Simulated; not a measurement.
This input was run:

```
crystal:
  lattice:
    - [4.278789, 0.0, 0.0]
    - [0.0, 4.278789, 0.0]
    - [0.0, 0.0, 4.278789]
  atoms:
    - { symbol: O, position: [0.0, 0.0, 0.0] }
    - { symbol: Hf, position: [0.5, 0.5, 0.5] }
    - { symbol: S, position: [0.5, 0.5, 0.0] }
    - { symbol: S, position: [0.0, 0.5, 0.5] }
    - { symbol: S, position: [0.5, 0.0, 0.5] }
  symmetry: { tolerance: 0.0003 }
kpoints:
  mp_grid: { grid: [6, 6, 6], shift: [0, 0, 0] }
  band_path:
    path:
      - [0.0, 0.0, 0.0]
      - [0.0, 0.5, 0.0]
      - [0.5, 0.5, 0.0]
      - [0.0, 0.0, 0.0]
      - [0.5, 0.5, 0.5]
      - [0.0, 0.5, 0.0]
      - [0.5, 0.5, 0.5]
      - [0.5, 0.5, 0.0]
    npoints: 8
magnetization:
  spin_polarized: false
scf:
  occupations: { method: gaussian, width: 0.0115 }
  lower_state_search: "off"
  max_iter: 200
hamiltonian:
  pseudopotentials: { kind: paw }
  xc: r2scan
basis:
  ecutwfc: 500
  fft_grid_basis: typed
output:
  forces: true
  stress: true
  eigenvalues: true
  bader: true
  populations: true
  elf: true
  write_potential: true
  volumetric_format: npy
  dos:
    e_range: [-12, 8]
    de: 0.05
    projected: { site_lists: { Hf: [Hf], O: [O], S: [S] } }
checkpoint:
  read: saved_state
```

What does the calculation give for the electronic structure? The path is Γ–X–M–Γ–R–X–R–M.

A metal: 3 bands cross the Fermi level along this path. Bands cross the Fermi level on Γ–X, X–M, M–Γ, Γ–R, R–X and X–R, and not on R–M. At Γ the nearest levels lie 0.34 eV below and 0.67 eV above the Fermi level. The density of states at the Fermi level is about 5.2 per eV and cell (mean within 0.25 eV), or 1 per atom.

The structure was built from a prototype or by substitution, so it need not be a known phase. The cell is at 60 GPa in this functional. Spin-orbit coupling is left out, which matters for Hf.

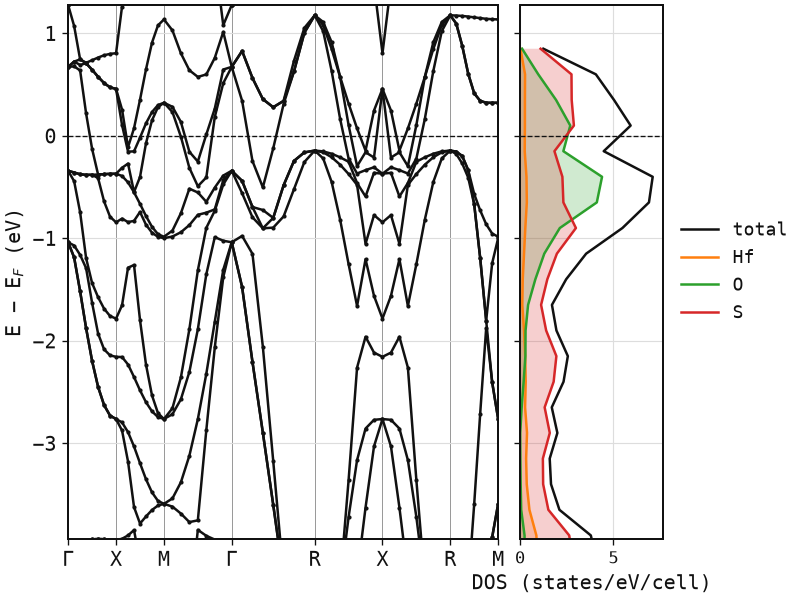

Band structure and density of states. Energies are counted from the Fermi level. The path runs straight from each named point to the next. The partial curves are projected on Löwdin-orthogonalised atomic shells.

The calculation behind this (5 atoms in its input) took 56 s of wall time on one thread (processor not recorded). The program was a development build.
